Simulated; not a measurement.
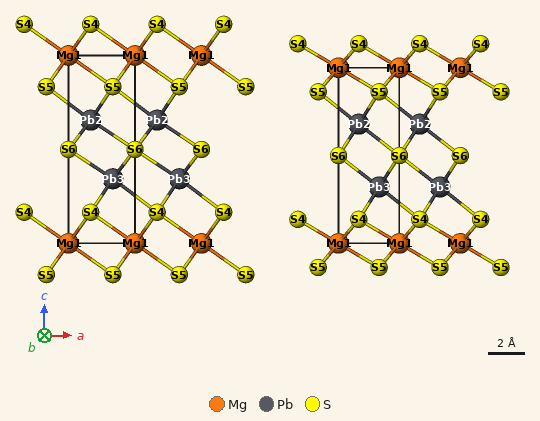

Two geometries of a crystal of MgPb$_{2}$S$_{3}$ (built on the CaSm2S3-164 type type), drawn at one scale. One is the start of a relaxation, the other its converged end. The picture is a ball-and-stick view of the cell of the calculation, repeated 2 × 1 × 1 with one cell outlined, seen along the b axis.

Theory: DFT, PBEsol, plane waves, PAW. Set-up: plane-wave cutoff 420 eV; k-point mesh 6 × 6 × 2; occupations fermi dirac; smearing width 0.03 eV; no spin polarisation; cell and atoms relaxed; force threshold 0.01 eV/Å; at most 120 steps.

**Which of the two is the end point?**

The right one is the relaxed one. The largest moves relative to the cell, 0.29 Å, are those of S4 and S5. S4 goes along −c. By element the largest moves are S 0.29 Å, Pb 0.23 Å. Mg stays in place. The volume changes by −21.5 %, with a = b 4.357 → 3.992 Å (−8.4 %), c 10.665 → 9.971 Å (−6.5 %). Among the contacts that change: Mg1–S4 3.075 → 2.679 Å, Pb2–S5 3.152 → 2.949 Å, Pb2–S6 3.016 → 2.913 Å. Bond angles that change, for instance: Pb2–S6–Pb3 87.5° → 93.5°, Pb2–S6–Pb2 92.5° → 86.5°, S6–Pb2–S6 92.5° → 86.5°. The space group stays P-3m1 (No. 164). Over 5 accepted moves (6 points after the start) the energy falls by 273 meV per atom. The largest force component goes from 0.72 to 0.0039 eV/Å. The pressure goes from −8.37 to 0.00 GPa. At 1 point the geometry stayed and the basis and grid were re-selected for the new cell (energy shift of 0.3 meV per atom at most each time). The run took 18 s on 2 threads of Arm Neoverse V2, on a shared host, peak memory 0.45 GiB.
